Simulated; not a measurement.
# Rb3Bi (model cell, started as anti-ReO3 type): phonon inputs changed

Wanted: the effect of changed and faulty phonon settings on Rb3Bi (model cell, started as anti-ReO3 type).

Method: DFT PBEsol, scalar-relativistic, plane waves, PAW.

The structure was built from a prototype and need not be the compound's stable phase.

**1. Set-up**

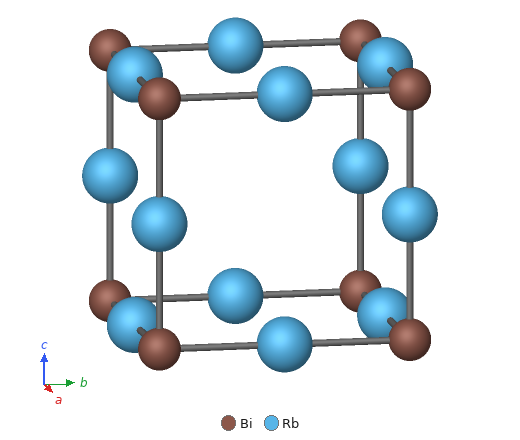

The starting structure, seen slightly off an axis (bismuth brown, rubidium blue). Some periodic images of atoms are drawn too.

**2. Modes at Γ**

The cell comes from relaxations at this level that are not shown. The zone centre is the only wavevector solved here; it holds the modes that light can see, as far as symmetry allows. No field response is asked, since the mesh shows no gap.

Contents of input.yaml:

```yaml
crystal:
  lattice:
    - [7.2126015769, 0.0, 0.0]
    - [0.0, 7.2126015769, 0.0]
    - [0.0, 0.0, 7.2126015769]
  atoms:
    - { symbol: Bi, position: [0.0, 0.0, 0.0] }
    - { symbol: Rb, position: [0.5, 0.0, 0.0] }
    - { symbol: Rb, position: [0.0, 0.5, 0.0] }
    - { symbol: Rb, position: [0.0, 0.0, 0.5] }
kpoints:
  mp_grid: { grid: [6, 6, 6] }
hamiltonian:
  xc: pbesol
scf:
  occupations: { method: methfessel_paxton, width: 0.15 }
output:
  eigenvalues: true
phonons:
  method: dfpt
```

On the command line:

```bash
$ dft run input.yaml --threads 4 --pin off --max-ram 7168MiB --backend cpu --events-out ev --progress --plain --runs-dir out
```

Numbers of over 12 decimals in the logs are rounded to 6 here.

Log:

```text
zone centre: on kpoints.mp_grid the ground state, and the responses unless they are solved on pairs of k-points, stand on 64 of the mesh's 216 k-points, reduced under 8 symmetry operations, with k and −k counted as one. Each operation leaves every solved displacement unchanged or reverses it
Engine: dft, x86_64-unknown-linux-gnu
Pseudopotentials: kind: paw
Pseudopotential: Bi, paw, valence charge 15, recommended cutoff 420 eV (normal), Bi.paw
Pseudopotential: Rb, paw, valence charge 9, recommended cutoff 420 eV (normal), Rb.paw
Functional definition: PBEsol
  exchange = pbesol_x
  correlation = pbesol_c
Crystal: 4 atoms, lattice volume = 375.211 Å³
Basis set: ecut = 420 eV, 7249 PW (Γ), exchange–correlation on 100×100×100 points (8 copies of the dense FFT grid, shifted against one another)
Bands: 26, of which v1, the nominal top of the filled ones, is band 21 counted from 1 (20 counted from 0)
Symmetry: 48 space group operations
k-points: 64 of 216 (irreducible under 8 space group operations)
Non-local potential: Bi, projectors of the file, l = 0: 2, l = 1: 2, l = 2: 2, l = 3: 2
Non-local potential: Rb, projectors of the file, l = 0: 3, l = 1: 2, l = 2: 2
PAW form: soft (Blöchl's): semilocal exchange-correlation on the pseudo side does not see the compensation charge
PAW frozen core: Bi, regenerated for the run's functional, and the local potential with it (the file was generated under x = pbe(κ = 0.804, μ = 0.219515), c = pbe(β = 0.066725))
PAW frozen core: Rb, regenerated for the run's functional, and the local potential with it (the file was generated under x = pbe(κ = 0.804, μ = 0.219515), c = pbe(β = 0.066725))
PAW one-centre angular grid: Bi, 590 points (default); XC on 64 Gauss nodes
PAW one-centre angular grid: Rb, 110 points (default); XC on 64 Gauss nodes
Initial density: superposition of atomic densities (neutral atoms: chi_scale 0, normalization atom), corrected by the library's trained network
Initial wavefunctions: pseudopotential atomic-orbital guess
Functional: x = pbesol(κ = 0.804, μ = 0.123457), c = pbesol(β = 0.046)
SCF iter   1: F=—  HF=-21893.694972 eV  |F-HF|=—  |Δ(HF+E_count)|=         —  Δρ=1.86e-3  dr2=1.12e-1  ethr=1.77e-3  ⟨swp⟩=6.6  Hψ=7541  notcnv=0
preconditioner: auto → LDOS  [insulator: Δε(μ)=0.166 eV  Ē_g=11.128 eV  σ=0.150 eV  W_gap=0.79  n_scr=32 (ndim 8)  ℏωp=9.8 eV  f_vac=0.405  D(μ)=1.70/eV (n_scr^D=6)  ε∞_Penn≈1.8  β→1.0]
SCF iter   2: F=—  HF=-21893.688473 eV  |F-HF|=—  |Δ(HF+E_count)|=   6.50e-3  S|Δr|=    0.00e0  Δρ=1.35e-3  dr2=3.70e-2  ethr=2.67e-4  ⟨swp⟩=3.0  Hψ=3456  notcnv=0  defer=28
SCF iter   3: F=—  HF=-21893.680337 eV  |F-HF|=—  |Δ(HF+E_count)|=   8.14e-3  S|Δr|=    0.00e0  Δρ=2.34e-4  dr2=5.55e-4  ethr=8.80e-5  ⟨swp⟩=2.9  Hψ=2390  notcnv=0  defer=28
SCF iter   4: F=—  HF=-21893.680781 eV  |F-HF|=—  |Δ(HF+E_count)|=   4.43e-4  S|Δr|=    0.00e0  Δρ=1.26e-4  dr2=7.15e-5  ethr=1.32e-6  ⟨swp⟩=2.0  Hψ=2795  notcnv=0  defer=28
SCF iter   5: F=—  HF=-21893.680803 eV  |F-HF|=—  |Δ(HF+E_count)|=   2.19e-5  S|Δr|=    0.00e0  Δρ=2.73e-5  dr2=5.53e-6  ethr=1.70e-7  ⟨swp⟩=2.0  Hψ=2786  notcnv=0  defer=28
SCF iter   6: F=—  HF=-21893.680796 eV  |F-HF|=—  |Δ(HF+E_count)|=   6.88e-6  S|Δr|=    0.00e0  Δρ=9.56e-6  dr2=6.04e-7  ethr=1.32e-8  ⟨swp⟩=2.2  Hψ=3070  notcnv=0  defer=28
SCF iter   7: F=—  HF=-21893.680499 eV  |F-HF|=—  |Δ(HF+E_count)|=   2.96e-4  S|Δr|=    0.00e0  Δρ=3.06e-6  dr2=6.41e-8  ethr=1.44e-9  ⟨swp⟩=2.0  Hψ=1847  notcnv=0  defer=37
SCF iter   8: F=—  HF=-21893.680499 eV  |F-HF|=—  |Δ(HF+E_count)|=   6.40e-9  S|Δr|=    0.00e0  Δρ=4.25e-7  dr2=6.49e-10  ethr=1.53e-10  ⟨swp⟩=3.0  Hψ=3030  notcnv=0  defer=37
SCF iter   9: F=—  HF=-21893.680499 eV  |F-HF|=—  |Δ(HF+E_count)|=   1.10e-9  S|Δr|=    0.00e0  Δρ=7.43e-8  dr2=8.65e-11  ethr=1.55e-12  ⟨swp⟩=2.2  Hψ=3000  notcnv=0  defer=37
SCF iter  10: F=-21893.680499 eV  HF=-21893.680499 eV  |F-HF|=0.00e0  |Δ(HF+E_count)|=  1.35e-10  S|Δr|=    0.00e0  Δρ=1.78e-8  dr2=1.05e-12  ethr=1.00e-12  ⟨swp⟩=10.0  Hψ=9788  notcnv=0
SCF 1 converged in 10 iterations: F = -21893.680499 eV  dr2 = 1.05e-12
  greatest PAW one-centre occupation: 0.986 electrons in one spin orbital (limit 2), on the Bi atom at site 0 (counted from 0), in its partial waves of l = 2
DFPT response loops at Γ: preconditioner auto → none (partly filled bands, converged f_vac=0.411); β = 0.50; Broyden in place of MSR1
SCF converged after 10 iterations
Stability not checked: this state was not tested for a lower state beside it, because cold or Methfessel-Paxton smearing, or corrected tetrahedra, fill the levels in a way that the test cannot read (fill_not_monotonic; see scf.lower_state_search)
Free energy (F): -21893.680499 eV
Harris-Foulkes:  -21893.680499 eV  (|F-HF|=0.00e0)
Internal energy: -21893.683068 eV  (E = F + TS)
E sigma→0 (E₀):  -21893.681142 eV
Entropy (-TS):   0.002569 eV (0.642 meV/atom)
Fermi energy:    1.436037 eV
Step filling:    the computed levels leave a gap of 0.0000 eV = 0.0 smearing widths at the electron count; against every level under it full and every level over it empty, smearing changes F+E_penalty+E_count by +2.832 meV and its σ→0 estimate by +2.190 meV
--- Per-component energies (eV) ---
  E_band       = -558.898661
  E_kinetic    = 879.719176
  E_local      = -5267.818263  (includes V_loc(G=0)·N_el)
  E_nonlocal   = 1084.614226
  E_hartree    = 1848.009877
  E_xc         = -535.026930
  E_vxc        = -549.148688  (∫ρ·V_xc dr)
  E_paw        = -18217.967472  (= ΣΔE_a)
  E_vpaw       = -402.284434  (= ΣTr[D̂ρ^β])
  E_aug_tail   = -0.000469  (compensation charges beyond the density's cutoff)
  E_ewald      = -1685.673979
  E_core_change = 0.460764  (= ΣΔE_core)
  E_smearing   = 0.002569  (= −TS)
  E_closure    = 0.000000  (closes the sum)
  Σ components = -21893.680499   (vs F -21893.680499, Δ=0.00e0)
--- Band table (eV; the first three rows and the last of 64) ---
  k-point 0: bands = [... 17 lower, -7.7612, 1.1099, 1.3694, 1.3694, 1.3694, 3.2977, 3.2977, 4.1618, ... 1 higher]
  k-point 1: bands = [... 17 lower, -7.7320, 0.9139, 1.3566, 1.3566, 1.4674, 3.2431, 3.4048, 4.0463, ... 1 higher]
  k-point 2: bands = [... 17 lower, -7.6732, 0.5928, 1.3315, 1.3315, 1.7223, 2.8414, 3.7087, 3.9062, ... 1 higher]
  k-point 63: bands = [... 17 lower, -7.4244, 0.4941, 0.4941, 0.4941, 2.9472, 3.1299, 3.1299, 3.1299, ... 1 higher]
--- Phonons (Γ-DFPT): 3 representative perturbations + reference, on 64 of 216 k-points (Σ response iterations 10) ---
  k mesh reduced under 8 symmetry operations, with k and −k counted as one. Each operation leaves every solved displacement unchanged or reverses it
  ASR residual: 9.394e-5 → 0.000e0 eV/Å²; symmetrization residual: 4.364e-5 eV/Å²
  ASR residual per site (eV/Å²): 6.20e-5 9.39e-5 9.39e-5 9.39e-5
  Γ frequencies (cm⁻¹): 0.00 0.00 0.00 21.77 21.77 21.77 34.38 34.38 34.38 94.01 94.01 94.01
  non-analytic LO–TO correction: not included (Born effective charges unavailable; polar crystals: no LO–TO splitting at Γ)
```

Run time: 62 s. Hardware: 4 threads of Intel Xeon Platinum 8259CL at 2.50GHz (Skylake/Cascade Lake), shared host; peak memory 2.4 GiB.

Numbers from this step:

```yaml
volume_per_atom: 93.80 Å³
gap_on_the_k_mesh: 0 eV
sum_rule_residual_before_enforcement: 9.39e-5 eV/Å²
point_group: m-3m
highest_optical_mode_at_the_zone_centre_no_lo_to_term: 94.01 cm⁻¹
lowest_optical_zone_centre_mode: 21.77 cm⁻¹
```

Patterns of degenerate modes are one choice out of their space. The modes at Γ (shares of kinetic energy by element, %):

| mode | frequency (cm⁻¹) | symmetry | Bi % | Rb % |
| --- | --- | --- | --- | --- |
| 1 | 0.0 | acoustic | 45 | 55 |
| 2 | 0.0 | acoustic | 45 | 55 |
| 3 | 0.0 | acoustic | 45 | 55 |
| 4 | 21.8 | T2u | 0 | 100 |
| 5 | 21.8 | T2u | 0 | 100 |
| 6 | 21.8 | T2u | 0 | 100 |
| 7 | 34.4 | T1u | 31 | 69 |
| 8 | 34.4 | T1u | 31 | 69 |
| 9 | 34.4 | T1u | 31 | 69 |
| 10 | 94.0 | T1u | 24 | 76 |
| 11 | 94.0 | T1u | 24 | 76 |
| 12 | 94.0 | T1u | 24 | 76 |

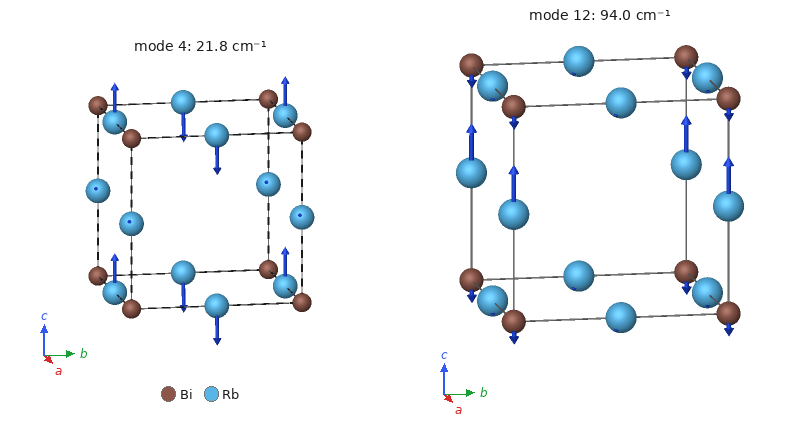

Displacement patterns of modes 4 and 12 at Γ; arrows are exaggerated. Some periodic images of atoms are drawn too.

Before it was imposed, the acoustic sum rule was missed by 9.4e-5 eV/Å². Small misses are needed for a sound result but don't prove that mesh and cutoff are converged. The lowest optical mode is real, 21.8 cm⁻¹.

**3. Test: looser force threshold**

The change under test: looser force threshold. Small displacements give small forces, which a loose threshold can swamp. Against the base run the input also has finite displacements, to which this key belongs, in place of linear response, in the unit cell and a cap on SCF iterations.

Edit input.yaml of step 2 so:

```diff
@@ -16,2 +16,3 @@
   occupations: { method: methfessel_paxton, width: 0.15 }
+  max_iter: 50
 output:
@@ -19,2 +20,5 @@
 phonons:
-  method: dfpt
+  method: fd
+  supercell: [1, 1, 1]
+  dr2_threshold: 0.0001
+  amplitude: 0.002
```

Log:

```text
Warning: phonons.dr2_threshold = 1e-4 eV is looser than this run's default, which is 1e-7 eV or tighter. The error in the forces grows as the threshold's square root, so leave the key out unless less accurate forces are enough
[...]
Crystal: 4 atoms, lattice volume = 375.211 Å³
Basis set: ecut = 420 eV, 7249 PW (Γ), exchange–correlation on 100×100×100 points (8 copies of the dense FFT grid, shifted against one another)
Bands: 26, of which v1, the nominal top of the filled ones, is band 21 counted from 1 (20 counted from 0)
Symmetry: 48 space group operations
k-points: 20 of 216
[...]
SCF iter   1: F=—  HF=-21893.694905 eV  |F-HF|=—  |Δ(HF+E_count)|=         —  Δρ=1.86e-3  dr2=1.12e-1  ethr=1.77e-3  ⟨swp⟩=6.8  Hψ=2386  notcnv=0
[...]
SCF iter   5: F=-21893.680498 eV  HF=-21893.680497 eV  |F-HF|=9.01e-7  |Δ(HF+E_count)|=   1.03e-5  S|Δr|=    0.00e0  Δρ=2.66e-5  dr2=5.53e-6  ethr=1.69e-7  ⟨swp⟩=13.4  Hψ=3852  notcnv=0
SCF 1 converged in 5 iterations: F = -21893.680498 eV  dr2 = 5.53e-6
[...]
Symmetry: 6 space group operations
k-points: 32 of 216 (time reversal used)
[...]
iter 1 solved again at ethr=4.20e-8 eV; its pass at ethr=3.10e-3 eV (dr2=1.76e-5 eV) is discarded
[...]
SCF iter   2: F=-21893.680489 eV  HF=-21893.680499 eV  |F-HF|=1.08e-5  |Δ(HF+E_count)|=   5.57e-6  S|Δr|=    0.00e0  Δρ=4.86e-5  dr2=1.31e-5  ethr=4.20e-8  ⟨swp⟩=7.1  Hψ=4724  notcnv=0
SCF 2 converged in 2 iterations: F = -21893.680489 eV  dr2 = 1.31e-5
Symmetry: 2 space group operations
k-points: 68 of 216 (time reversal used)
[...]
SCF iter   2: F=-21893.680496 eV  HF=-21893.680498 eV  |F-HF|=1.99e-6  |Δ(HF+E_count)|=   4.65e-6  S|Δr|=    0.00e0  Δρ=1.85e-5  dr2=2.72e-6  ethr=1.66e-8  ⟨swp⟩=6.9  Hψ=8316  notcnv=0
SCF 3 converged in 2 iterations: F = -21893.680496 eV  dr2 = 2.72e-6
WARN: the harmonic batch's force constants are those of the typed 0.002 Å and are not confirmed by those of another step (scf.occupations.method, Limitations): at a shorter step the SCFs' stop would leave too much of the work: a tighter phonons.dr2_threshold lets one be taken
SCF converged after 5 iterations
[...]
Free energy (F): -21893.680498 eV
[...]
Internal energy: -21893.683064 eV  (E = F + TS)
E sigma→0 (E₀):  -21893.681139 eV
Entropy (-TS):   0.002566 eV (0.642 meV/atom)
Fermi energy:    1.434400 eV
[...]
--- Band table (eV; the first three rows and the last of 20) ---
  k-point 0: bands = [... 17 lower, -7.7632, 1.1079, 1.3677, 1.3677, 1.3677, 3.2964, 3.2964, 4.1611, ... 1 higher]
  k-point 1: bands = [... 17 lower, -7.7340, 0.9122, 1.3550, 1.3550, 1.4656, 3.2414, 3.4035, 4.0452, ... 1 higher]
  k-point 2: bands = [... 17 lower, -7.6753, 0.5912, 1.3299, 1.3299, 1.7205, 2.8391, 3.7073, 3.9049, ... 1 higher]
  k-point 19: bands = [... 17 lower, -7.4264, 0.4926, 0.4926, 0.4926, 2.9436, 3.1279, 3.1279, 3.1279, ... 1 higher]
--- Phonons: 2 displaced members + reference (amplitude 0.002 Å, Σ member SCF iterations 4) ---
  symmetry images taken by strict's conditions (phonons.symmetry_images: auto; settled by no image being taken that strict refuses)
  ASR residual: 2.970e0 → 0.000e0 eV/Å²; symmetrization residual: 3.793e-2 eV/Å²
  largest component of a force at the reference: 1.0e-29 eV/Å
  ASR residual per site (eV/Å²): 2.97e0 4.17e-1 4.17e-1 4.17e-1
[...]
density of states and harmonic sums: on the 9×9×9 q-mesh, interpolated from the force constants of a 1×1×1 supercell (no non-analytic term)
  largest difference from the sums on the solved wave vectors: F 8.65e-1 eV, S 1.12e-3 and C_V 2.58e-4 eV/K
  zero-point energy: 0.033238 eV/cell   skipped modes (ω ≤ 0): 3   left out of the sums: 3.43e-4 of the cell's modes: C_V's classical limit lies that fraction below 3 k_B per atom; for a crystal, a wire or a layer, F and S can be off by more, and a phonons.interpolated_qmesh denser along its periods is the remedy for the sampling
```

It took 14 s on 4 threads; peak memory 1 GiB.

The run finished. A setting was moved off its sound value on purpose, so it serves as a test and not as the result.

The fault put into the input: a force threshold too loose for the displacement.

**4. Test: symmetry off**

The change under test: symmetry off. The result should not change, only the cost.

Edit input.yaml of step 3 so:

```diff
@@ -10,2 +10,3 @@
     - { symbol: Rb, position: [0.0, 0.0, 0.5] }
+  symmetry: { detect: false }
 kpoints:
@@ -16,3 +17,2 @@
   occupations: { method: methfessel_paxton, width: 0.15 }
-  max_iter: 50
 output:
@@ -20,5 +20,2 @@
 phonons:
-  method: fd
-  supercell: [1, 1, 1]
-  dr2_threshold: 0.0001
-  amplitude: 0.002
+  method: dfpt
```

Log:

```text
[...]
Crystal: 4 atoms, lattice volume = 375.211 Å³
Basis set: ecut = 420 eV, 7249 PW (Γ), exchange–correlation on 100×100×100 points (8 copies of the dense FFT grid, shifted against one another)
Bands: 26, of which v1, the nominal top of the filled ones, is band 21 counted from 1 (20 counted from 0)
Symmetry: 1 space group operations
k-points: 112 of 216 (time reversal used)
[...]
SCF iter   1: F=—  HF=-21893.694935 eV  |F-HF|=—  |Δ(HF+E_count)|=         —  Δρ=1.86e-3  dr2=1.12e-1  ethr=1.77e-3  ⟨swp⟩=6.7  Hψ=13331  notcnv=0
[...]
SCF iter  10: F=-21893.680499 eV  HF=-21893.680499 eV  |F-HF|=3.64e-12  |Δ(HF+E_count)|=  1.35e-10  S|Δr|=    0.00e0  Δρ=3.21e-8  dr2=5.78e-12  ethr=1.00e-12  ⟨swp⟩=10.2  Hψ=17769  notcnv=0
SCF 1 converged in 10 iterations: F = -21893.680499 eV  dr2 = 5.78e-12
[...]
SCF converged after 10 iterations
[...]
Free energy (F): -21893.680499 eV
[...]
Internal energy: -21893.683068 eV  (E = F + TS)
E sigma→0 (E₀):  -21893.681142 eV
Entropy (-TS):   0.002569 eV (0.642 meV/atom)
Fermi energy:    1.436037 eV
[...]
--- Band table (eV; the first three rows and the last of 112) ---
  k-point 0: bands = [... 17 lower, -7.7612, 1.1099, 1.3694, 1.3694, 1.3694, 3.2977, 3.2977, 4.1618, ... 1 higher]
  k-point 1: bands = [... 17 lower, -7.7320, 0.9139, 1.3566, 1.3566, 1.4674, 3.2431, 3.4048, 4.0463, ... 1 higher]
  k-point 2: bands = [... 17 lower, -7.6732, 0.5928, 1.3315, 1.3315, 1.7223, 2.8414, 3.7087, 3.9062, ... 1 higher]
  k-point 111: bands = [... 17 lower, -7.4244, 0.4941, 0.4941, 0.4941, 2.9472, 3.1299, 3.1299, 3.1299, ... 1 higher]
[...]
k mesh reduced under 1 symmetry operation, with k and −k counted as one. Each operation leaves every solved perturbation unchanged. A smaller set is not used because the run's symmetry group and k mesh have no further operation
  ASR residual: 1.046e-4 → 0.000e0 eV/Å²; symmetrization residual: 6.968e-5 eV/Å²
  ASR residual per site (eV/Å²): 7.45e-5 5.89e-5 1.05e-4 1.03e-4
[...]
```

Run time: 5.5 min. Hardware: 4 threads; peak memory 3.7 GiB.

Numbers from this step:

- sum-rule residual before enforcement: 1.05e-4 eV/Å²

[end of part 1 of 2]

[Logs are printed without paths, hosts, clocks, repeated set-up lines and the standing remarks that a program may print on its own settings, such as how far it seeks lower states.]

[Hosts, paths, dates, database ids (printed as entryN), source tags and the programs' standing remarks are cut or masked in the printed files.]
